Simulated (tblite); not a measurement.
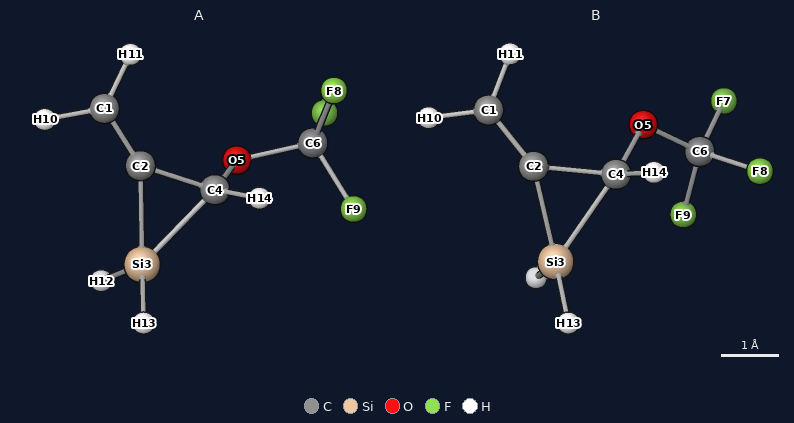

Two geometries of C4H5F3OSi, drawn at one scale. One is the start of a relaxation, the other its converged end. The picture is a ball-and-stick view, seen at a tilt.

Method: GFN2-xTB geometry optimisation, gas phase (tblite). 

Which of the two is the end point?

Structure B is the relaxed one. Over 147 geometry steps the energy falls by 69.8 kJ/mol. The largest move after the best rigid fit is that of F8, 1.54 Å. By element the largest moves are F 1.54 Å, O 0.85 Å, H 0.68 Å, C 0.47 Å, Si 0.30 Å. Near-neighbour distances that change, for instance: O5–C6 1.387 → 1.303 Å, C4–O5 1.374 → 1.448 Å, Si3–C4 1.853 → 1.920 Å, C6–F7 1.388 → 1.330 Å. Bond angles that change, for instance: C1–C2–C4 143.4° → 135.3°, F8–C6–F9 111.6° → 104.2°, O5–C4–H14 117.2° → 109.8°. Among other motions, torsion angles change about C4–O5 by about 70°. The run took 1.7 s on 1 thread of Arm Neoverse N1, with other jobs on the host.
